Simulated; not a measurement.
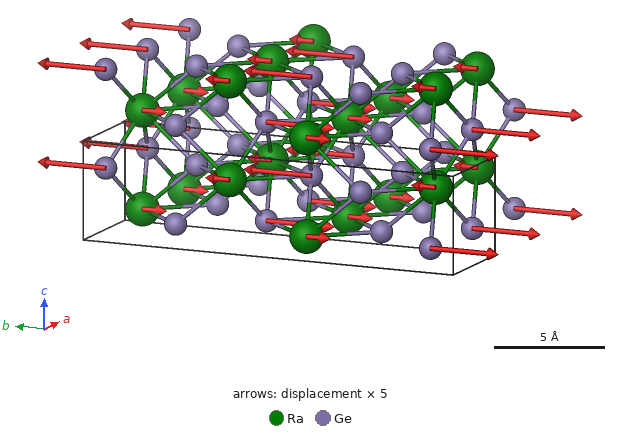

A relaxation of crystalline RaGe2 (built on the ZrSi2 type) (coarse preliminary run). The starting structure is drawn; red arrows show the displacements (the part carried along by the change of the cell is left out), 5 times their true length.

Style: ball-and-stick. Shown: the conventional cell (2 times the calculation's cell), repeated 2 × 1 × 2 with one cell outlined, from a free direction. Lengths and directions refer to the drawn axes.

Computed with DFT PBE, scalar-relativistic, plane waves, PAW.

Input
```yaml
crystal:
  lattice:
    - [2.3462587511, -9.2592302455, 0.0]
    - [2.3462587511, 9.2592302455, 0.0]
    - [0.0, 0.0, 4.6170346469]
  atoms:
    - { symbol: Ra, position: [0.604, 0.396, 0.25] }
    - { symbol: Ra, position: [0.396, 0.604, 0.75] }
    - { symbol: Ge, position: [0.939, 0.061, 0.25] }
    - { symbol: Ge, position: [0.061, 0.939, 0.75] }
    - { symbol: Ge, position: [0.25, 0.75, 0.25] }
    - { symbol: Ge, position: [0.75, 0.25, 0.75] }
basis:
  ecutwfc: 600
  ecutrho_ratio: 5
kpoints:
  mp_grid: { grid: [4, 4, 4] }
hamiltonian:
  xc: pbe
scf:
  occupations: { method: gaussian, width: 0.05 }
output:
  forces: true
  stress: true
  eigenvalues: true
relax:
  f_tol: 0.04
  max_steps: 40
  cell: { stress_tol: 0.4, fix: [volume] }
```

**Describe the change and its energy.**

Over 7 accepted moves (8 points after the start) the energy falls by 356 meV per atom. Largest force component: 1.4 eV/Å at the start, 0.037 eV/Å at the end. Pressure: −1.12 GPa at the start and −1.80 GPa at the end. At 1 point the geometry stayed and the basis and grid were re-selected for the new cell (energy shift of 0.2 meV per atom at most each time). The largest moves relative to the cell, 0.69 Å, are those of Ge3 and Ge4. Ge4 goes along +b. Largest moves by element: Ge 0.69 Å, Ra 0.25 Å. The drawn cell changes at constant volume: a 4.693 → 4.278 Å (−8.8 %), b 18.518 → 22.546 Å (+21.7 %), c 4.617 → 4.160 Å (−9.9 %). Some distances before and after: Ge3–Ge4 3.230 → 2.496 Å, Ra1–Ge4 3.386 → 3.538 Å, Ra1–Ge6 3.555 → 3.695 Å, Ra1–Ge5 3.580 → 3.713 Å. Among the angles between lasting bonds that change: Ra2–Ge3–Ra2 152.8° → 114.9°, Ra1–Ge3–Ra2 76.4° → 96.9°, Ra2–Ge3–Ra2 86.0° → 72.0°. The space group stays Cmcm (No. 63).

Run time: the PBE fixed-volume relaxation behind this (6 atoms in its input) took 2.7 min (wall time) on 4 threads (processor not recorded). The program was a development build.
